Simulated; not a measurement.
## Single-point calculation, with input and output: MoN$_{2}$H$_{2}$Cl$_{2}$

MoN$_{2}$H$_{2}$Cl$_{2}$, multiplicity 3, SMILES [NH]=[Mo](=[NH])([Cl])[Cl], computed with HF/STO-3G, UHF.

The geometry is that of the parent species in another charge or spin state. The geometry comes from this level: PBE0-D4/def2-TZVP.

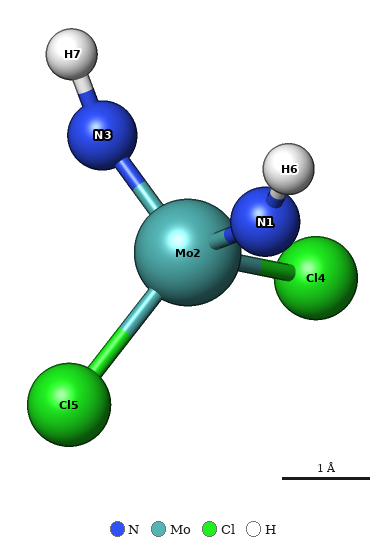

Fig. 1: The input geometry (ball-and-stick view, seen at a tilt; atoms are numbered from 1 in the order of the input). Sticks mark near contacts.

Results in brief

| quantity | value |
| --- | --- |
| outcome | converged |
| total energy | −4953.863792 hartree |
| basis functions | 57 |
| ⟨S²⟩ | 2.313 |
| SCF solution under orbital rotations | stable |
| HOMO (either spin) | −6.25 eV |
| LUMO (either spin) | 1.91 eV |
| hardware | 1 thread of Intel Xeon (Granite Rapids), 144 GiB of memory available, shared host |
| wall time | 15 s |
| peak memory | 0.27 GiB |

⟨S²⟩ is 2.31 against 2.00 for a pure state: the solution is spin-contaminated.

Input file
```yaml
crystal:
  periodic: [false, false, false]
  atoms:
    - {symbol: "N", position_ang: [-1.057100, 0.583300, 0.837700]}
    - {symbol: Mo, position_ang: [-0.089700, 0.062700, -0.475100]}
    - {symbol: "N", position_ang: [1.282000, -0.755400, 0.140700]}
    - {symbol: Cl, position_ang: [-1.300800, -1.421300, -1.689100]}
    - {symbol: Cl, position_ang: [0.634900, 1.904800, -1.581700]}
    - {symbol: H, position_ang: [-1.261300, 0.670100, 1.825400]}
    - {symbol: H, position_ang: [1.853000, -1.112100, 0.896600]}
basis:
  gaussian:
    orbitals: STO-3G
magnetization:
  spin_polarized: true
  initial_magnetization: 2
hamiltonian:
  xc: hf
accuracy: high
output:
  orbitals: {seedname: orbitals}
```

Run as:
```bash
dft run in.yaml --threads 1 --pin off --max-ram 2610MiB --events-out events.jsonl --progress --plain --runs-dir runs
```

The program's output
```
Functional definition: HF
  name "HF"
  exchange = exact_x
  correlation = 0
1225 factors; integrals over basis functions are off by at most 4.0e-9 eV
mean field evaluation 1: about -134796.1243 eV, gradient 2.5e1 eV
mean field evaluation 2: about -134796.2488 eV, gradient 2.5e1 eV
mean field evaluation 4: about -134800.9132 eV, gradient 3.6e0 eV
mean field evaluation 8: about -134801.4877 eV, gradient 4.0e-1 eV
mean field evaluation 16: about -134801.5010 eV, gradient 1.2e-5 eV
mean field evaluation 32: about -134801.4092 eV, gradient 1.0e0 eV
mean field evaluation 64: about -134801.4958 eV, gradient 7.8e-2 eV
mean field evaluation 96: about -134801.4976 eV, gradient 5.3e-2 eV
mean field evaluation 128: about -134801.2811 eV, gradient 6.6e-1 eV
mean field evaluation 160: about -134800.5635 eV, gradient 5.8e0 eV
mean field evaluation 192: about -134801.3823 eV, gradient 3.8e-1 eV
mean field evaluation 224: about -134800.4442 eV, gradient 1.2e0 eV
mean field evaluation 256: about -134795.6129 eV, gradient 3.1e1 eV
mean field evaluation 288: about -134794.6677 eV, gradient 3.1e1 eV
mean field evaluation 320: about -134801.3430 eV, gradient 5.6e-1 eV
mean field evaluation 352: about -134799.8684 eV, gradient 7.6e0 eV
mean field evaluation 384: about -134790.0855 eV, gradient 1.5e1 eV
mean field evaluation 416: about -134800.2125 eV, gradient 7.2e-2 eV
mean field -134801.50104811 eV, -4953.8637917790 hartree, gradient 2.6e-8 eV, S^2 2.312734; 6 other end points of the search recorded, 0 dependent functions left out
reference -134801.50104811 eV, -4953.8637917790 hartree; 47, 45 occupied and 10, 12 virtual orbitals, 1225 factors
Total energy: -134801.50104811 eV, -4953.8637917790 hartree
```
